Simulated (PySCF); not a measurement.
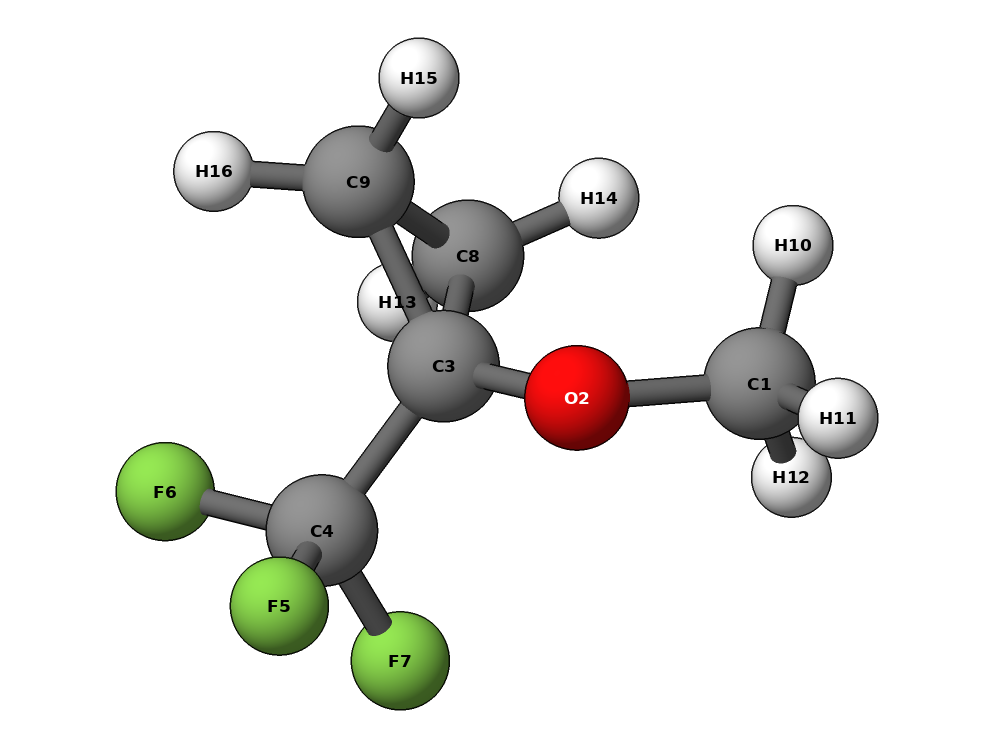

Geometry: an image of a reaction path computed with GFN2-xTB, not a minimum. Level of theory: GIAO PBE0/pcSseg-1 NMR shielding, non-relativistic, gas phase (PySCF 2.14.0). Principal shieldings σ11 ≤ σ22 ≤ σ33, span Ω = σ33 − σ11, skew κ = 3(σiso − σ22)/Ω.

Give the shielding tensors of the F atoms.

```
atom    σ11    σ22    σ33   σiso      Ω      κ
  F5  177.7  273.2  343.0  264.6  165.3  −0.16
  F6  185.8  260.0  352.1  266.0  166.3   0.11
  F7  171.7  243.0  350.9  255.2  179.3   0.20
```

Shieldings and span in ppm.

Time and hardware: the PBE0/pcSseg-1 NMR shielding run behind this (16 atoms in its input) took 44 s (wall time) on one thread of Arm Neoverse N1, with a peak memory of 0.91 GiB. The host was shared with other jobs.
